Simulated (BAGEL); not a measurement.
# C2BCl2 (SMILES [C]#CB(Cl)Cl) at ROHF/6-31G(d) (density fitting with qzvpp-jkfit, spherical functions)

Aim: the vertical doublet–quartet gap of C2BCl2 at ROHF/6-31G* (density fitting with qzvpp-jkfit, spherical functions), from 2 runs. 

The calculation is run with BAGEL 1.2.2.

### 1 Starting point

C2BCl2 has 5 atoms, charge 0, and is taken as a doublet. As SMILES, `[C]#CB(Cl)Cl`. Geometry: a GFN2-xTB relaxation, a rough one for these elements and not checked as a minimum.

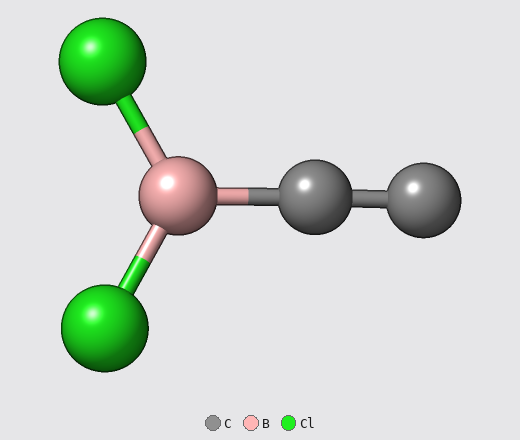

Viewed from a chosen angle; carbon grey, boron pink, chlorine green.

### 2 The energy at ROHF/6-31G(d) (density fitting with qzvpp-jkfit, spherical functions)

input.json reads:

```json
{ "bagel": [

{
  "title": "molecule",
  "basis": "6-31gs.json",
  "df_basis": "qzvpp-jkfit",
  "angstrom": "true",
  "geometry": [
    { "atom": "C", "xyz": [    1.022170,   -1.430340,    1.328810 ] },
    { "atom": "C", "xyz": [    0.457370,   -0.658170,    0.598230 ] },
    { "atom": "B", "xyz": [   -0.240250,    0.336430,   -0.311510 ] },
    { "atom": "Cl", "xyz": [   -1.635060,   -0.164590,   -1.164990 ] },
    { "atom": "Cl", "xyz": [    0.395780,    1.916670,   -0.450540 ] }
  ]
},
{ "title": "rohf", "nopen": 1 },
{ "title": "print", "file": "orbitals.molden", "orbitals": "true" }

]}
```

The basis set 6-31G* is read from a file made from the Basis Set Exchange's data (not shown).

Command:

```console
$ BAGEL_NUM_THREADS=1 BAGEL input.json > input.out
```

Log:

```text
* using 1 threads per process

  ===============================================================
  ===============================================================

  *** Geometry ***

  { "atom" : "C", "xyz" : [      1.931621,     -2.702951,      2.511087 ] },
  { "atom" : "C", "xyz" : [      0.864304,     -1.243761,      1.130491 ] },
  { "atom" : "B", "xyz" : [     -0.454007,      0.635761,     -0.588669 ] },
  { "atom" : "Cl", "xyz" : [     -3.089816,     -0.311030,     -2.201512 ] },
  { "atom" : "Cl", "xyz" : [      0.747916,      3.621981,     -0.851397 ] },

  Number of auxiliary basis functions:      481

  Since a DF basis is specified, we compute 2- and 3-index integrals:
    o Being stored without compression. Storage requirement is 0.023 GB

  Number of basis functions:       78
  Number of electrons      :       51

    * METHOD: MOLECULE                             0.20

  *** Open-shell HF ***

  === Nuclear Repulsion ===
   202.6734815190

      * DIIS with orbital gradients will be used.

  === ROHF iteration (6-31gs.json) ===
      0      -1019.19583906          0.01997835           0.11
      1      -1019.28008641          0.00934422           0.11
      2      -1019.30042456          0.00467521           0.11
      3      -1019.30573073          0.00228157           0.11
      4      -1019.30791579          0.00064061           0.11
      5      -1019.30821388          0.00038579           0.12
      6      -1019.30824910          0.00011947           0.11
      7      -1019.30826133          0.00003426           0.11
      8      -1019.30826364          0.00002691           0.11
      9      -1019.30826492          0.00002127           0.11
     10      -1019.30826594          0.00001650           0.11
     11      -1019.30826665          0.00001245           0.11
     12      -1019.30826720          0.00000736           0.11
     13      -1019.30826730          0.00000392           0.11
     14      -1019.30826749          0.00000208           0.11
     15      -1019.30826748          0.00000117           0.11
     16      -1019.30826749          0.00000085           0.11
     17      -1019.30826749          0.00000071           0.11
     18      -1019.30826749          0.00000054           0.11
     19      -1019.30826749          0.00000029           0.11
     20      -1019.30826749          0.00000015           0.11
     21      -1019.30826749          0.00000010           0.11
     22      -1019.30826749          0.00000006           0.11
     23      -1019.30826749          0.00000004           0.11
     24      -1019.30826749          0.00000002           0.11
     25      -1019.30826749          0.00000002           0.11
     26      -1019.30826749          0.00000002           0.12
     27      -1019.30826749          0.00000001           0.11
     28      -1019.30826749          0.00000001           0.11
    * SCF iteration converged.

    * S^2 (ROHF) is 0.7500

    * Permanent dipole moment:
           (   -0.169596,     0.234905,    -0.221113) a.u.

    * METHOD: ROHF                                 3.37

    * METHOD: PRINT                                0.01

  ===============================================================
```

Wall time 3.9 s (1 thread of Arm Neoverse V2, shared host); peak memory 0.11 GiB.

### 3 The quartet at the same level

calc.json reads:

```json
{ "bagel": [

{
  "title": "molecule",
  "basis": "6-31gs.json",
  "df_basis": "qzvpp-jkfit",
  "angstrom": true,
  "geometry": [
    { "atom": "C", "xyz": [       1.022170,      -1.430340,       1.328810 ] },
    { "atom": "C", "xyz": [       0.457370,      -0.658170,       0.598230 ] },
    { "atom": "B", "xyz": [      -0.240250,       0.336430,      -0.311510 ] },
    { "atom": "Cl", "xyz": [      -1.635060,      -0.164590,      -1.164990 ] },
    { "atom": "Cl", "xyz": [       0.395780,       1.916670,      -0.450540 ] }
  ]
},

{ "title": "rohf", "nopen": 3 },

{ "title": "print", "file": "orbitals.molden", "orbitals": true }

]}
```

The basis set 6-31G* is read from a file made from the Basis Set Exchange's data (not shown).

Command:

```console
$ BAGEL_NUM_THREADS=1 BAGEL calc.json > calc.out
```

Log:

```text
* using 1 threads per process

  ===============================================================
  ===============================================================

  *** Geometry ***

  { "atom" : "C", "xyz" : [      1.931621,     -2.702951,      2.511087 ] },
  { "atom" : "C", "xyz" : [      0.864304,     -1.243761,      1.130491 ] },
  { "atom" : "B", "xyz" : [     -0.454007,      0.635761,     -0.588669 ] },
  { "atom" : "Cl", "xyz" : [     -3.089816,     -0.311030,     -2.201512 ] },
  { "atom" : "Cl", "xyz" : [      0.747916,      3.621981,     -0.851397 ] },

  Number of auxiliary basis functions:      481

  Since a DF basis is specified, we compute 2- and 3-index integrals:
    o Being stored without compression. Storage requirement is 0.023 GB

  Number of basis functions:       78
  Number of electrons      :       51

    * METHOD: MOLECULE                             0.20

  *** Open-shell HF ***

  === Nuclear Repulsion ===
   202.6734815190

      * DIIS with orbital gradients will be used.

  === ROHF iteration (6-31gs.json) ===
      0      -1019.05951886          0.01531743           0.11
      1      -1019.13647138          0.00710983           0.11
      2      -1019.16095686          0.00420567           0.11
      3      -1019.17117374          0.00286533           0.11
      4      -1019.17516172          0.00140297           0.11
      5      -1019.17631645          0.00088401           0.12
      6      -1019.17706420          0.00054377           0.11
      7      -1019.17757790          0.00037850           0.11
      8      -1019.17783598          0.00020388           0.11
      9      -1019.17806332          0.00007431           0.11
     10      -1019.17823639          0.00003552           0.11
     11      -1019.17830387          0.00001887           0.11
     12      -1019.17830369          0.00000559           0.11
     13      -1019.17831323          0.00000398           0.11
     14      -1019.17831096          0.00000119           0.11
     15      -1019.17831457          0.00000086           0.11
     16      -1019.17831441          0.00000044           0.11
     17      -1019.17831492          0.00000035           0.11
     18      -1019.17831498          0.00000033           0.11
     19      -1019.17831498          0.00000033           0.11
     20      -1019.17831494          0.00000032           0.11
     21      -1019.17831495          0.00000033           0.11
     22      -1019.17831495          0.00000033           0.11
     23      -1019.17831494          0.00000033           0.11
     24      -1019.17831492          0.00000032           0.11
     25      -1019.17831494          0.00000033           0.11
     26      -1019.17831494          0.00000033           0.12
     27      -1019.17831494          0.00000033           0.11
     28      -1019.17831493          0.00000032           0.11
     29      -1019.17831493          0.00000032           0.11
     30      -1019.17831503          0.00000032           0.11
     31      -1019.17831494          0.00000032           0.11
     32      -1019.17831489          0.00000032           0.11
     33      -1019.17831494          0.00000032           0.11
     34      -1019.17831492          0.00000033           0.11
     35      -1019.17831495          0.00000033           0.11
     36      -1019.17831493          0.00000030           0.11
     37      -1019.17831492          0.00000030           0.11
     38      -1019.17831491          0.00000028           0.11
     39      -1019.17831492          0.00000026           0.11
     40      -1019.17831494          0.00000029           0.11
     41      -1019.17831494          0.00000015           0.12
     42      -1019.17831497          0.00000015           0.11
     43      -1019.17831495          0.00000007           0.11
     44      -1019.17831494          0.00000003           0.11
     45      -1019.17831494          0.00000003           0.11
     46      -1019.17831494          0.00000002           0.11
     47      -1019.17831494          0.00000001           0.11
     48      -1019.17831494          0.00000001           0.11
     49      -1019.17831494          0.00000000           0.11
    * SCF iteration converged.

    * S^2 (ROHF) is 3.7500

    * Permanent dipole moment:
           (   -0.598854,     0.839787,    -0.780114) a.u.

    * METHOD: ROHF                                 5.73

    * METHOD: PRINT                                0.01

  ===============================================================
```

Run time: 6.3 s. Hardware: 1 thread of Arm Neoverse V2, shared host; peak memory 0.11 GiB.

### 4 Summary of results

Level: ROHF/6-31G* (density fitting with qzvpp-jkfit, spherical functions).

| quantity | value |
| --- | --- |
| doublet: total energy | -1019.30827 Eh |
| doublet: dipole moment | 0.93 D |
| doublet: ⟨S²⟩ | 0.750 |
| quartet: total energy | -1019.17831 Eh |
| quartet: dipole moment | 3.29 D |
| quartet: ⟨S²⟩ | 3.750 |
| vertical energy of the quartet above the doublet | 3.536 eV |

What this shows: At this shape the quartet lies 3.54 eV (341 kJ/mol) above the doublet.
